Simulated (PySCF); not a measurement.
**Run report: CH$_{9}$PSi$_{3}$, EPR calculation**

The run: EPR calculation of CH$_{9}$PSi$_{3}$, multiplicity 3. Method and program: UKS BHandHLYP, IGLO-III on C P Si, pcH-1 on H, non-relativistic, mean-field spin-orbit, GIAO (PySCF 2.14.0).

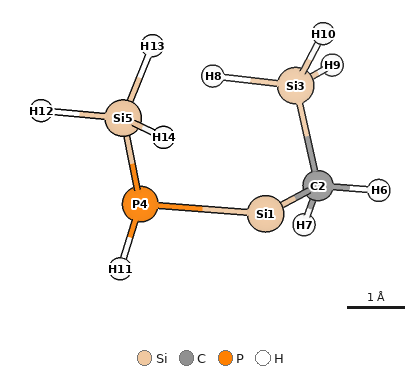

*The input geometry (ball-and-stick view, seen at a tilt; atoms are numbered from 1 in the order of the input).*

Bond lengths as drawn: C–H 1.10 Å, C–Si 1.89 to 1.90 Å, H–P 1.43 Å, H–Si 1.49 to 1.50 Å and P–Si 2.24 to 2.27 Å.

Input
```
{"job": {"kind": "epr", "xc": "BHandHLYP"}, "charge": 0, "multiplicity": 3}
Si    -0.890741     0.393132    -1.212770
C     -1.347107    -1.416324    -0.869965
Si    -0.701181    -1.967721     0.816444
P      1.306449     0.844992    -1.161967
Si     1.296864     2.330870     0.549761
H     -2.446065    -1.510108    -0.880520
H     -0.950935    -2.058365    -1.675346
H      0.772967    -1.733377     0.898855
H     -0.965306    -3.424599     1.045672
H     -1.374452    -1.178487     1.891269
H      1.365084     1.796282    -2.224532
H      2.639345     2.984906     0.651102
H      1.034617     1.534939     1.784773
H      0.253876     3.389513     0.402590
```

The first line tells a small driver script what to run in PySCF; the rest is the geometry in Å.

Hardware: 1 CPU thread, shared host.

Launch command:
```bash
OMP_NUM_THREADS=1 python <driver script> task.json out
```

What the program printed
```
UKS, coarse grid
  cycle   1  E = -1253.24788162  |g| = 2.38e-01
  cycle   2  E = -1253.27129943  |g| = 1.53e-01
  cycle   3  E = -1253.28237961  |g| = 4.98e-02
  cycle   4  E = -1253.28420260  |g| = 1.26e-02
  cycle   5  E = -1253.28443785  |g| = 4.42e-03
  cycle   6  E = -1253.28448567  |g| = 2.86e-03
  cycle   7  E = -1253.28450221  |g| = 8.25e-04
  cycle   8  E = -1253.28450558  |g| = 4.47e-04
UKS, final grid
  cycle   1  E = -1253.28449840  |g| = 3.07e-04
  cycle   2  E = -1253.28449855  |g| = 3.06e-04
  cycle   3  E = -1253.28449863  |g| = 1.05e-04
  cycle   4  E = -1253.28449869  |g| = 4.11e-05
  cycle   5  E = -1253.28449869  |g| = 9.64e-06
E = -1253.28449869 Eh   <S^2> = 2.0088 (exact 2.0000)
g shifts (ppm)      1          2          3
  rmc          -141       -141       -141
  gc             35         32         33
  oz_so       -1062       1201       2385
  total       -1167       1092       2277
hyperfine (MHz)  atom isotope    a_iso     a_fc   dipolar eigenvalues
    0  29Si    -394.43    -395.72    -68.10    -13.64     81.74
    1   13C      27.43      27.41     -5.57     -3.59      9.16
    2  29Si     -29.35     -29.37     -3.70      1.35      2.35
    3   31P     -32.94     -32.48    -50.67    -45.80     96.48
    4  29Si     -38.63     -38.67     -3.53      1.33      2.21
    5    1H       1.35       1.35     -3.99     -2.78      6.77
    6    1H      31.07      31.07     -4.42     -0.58      5.00
    7    1H      -0.71      -0.71     -1.60     -0.87      2.46
    8    1H      15.86      15.86     -0.93     -0.58      1.51
    9    1H      -0.70      -0.70     -1.80     -0.97      2.77
   10    1H      22.04      22.02     -3.61     -0.25      3.86
   11    1H      15.15      15.15     -1.02     -0.55      1.57
   12    1H      -1.06      -1.06     -1.75     -0.70      2.45
   13    1H       0.40       0.40     -1.81     -0.91      2.72
zero-field splitting (cm-1)  D = -0.6935  E = -0.0142  (spin-spin 0.1326, spin-orbit -0.8245)
```

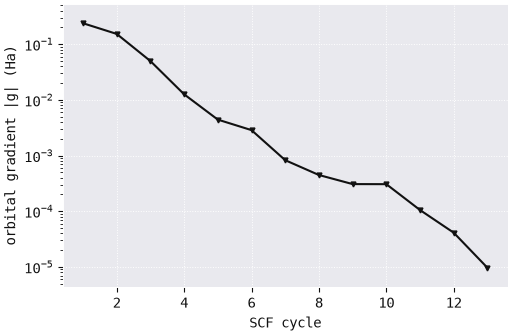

*Convergence of the self-consistent field: orbital gradient |g| against the SCF cycle.*

All cycles printed in the log are drawn one after another.

Results in brief

| quantity | value |
| --- | --- |
| outcome | converged |
| total energy | −1253.284499 hartree |
| ⟨S²⟩ | 2.009 |
| isotropic g | 2.0031 |
| wall time | 2.3 min |
| peak memory | 1.1 GiB |

Hardware used: one thread of Arm Neoverse V1. The machine was shared with other jobs.
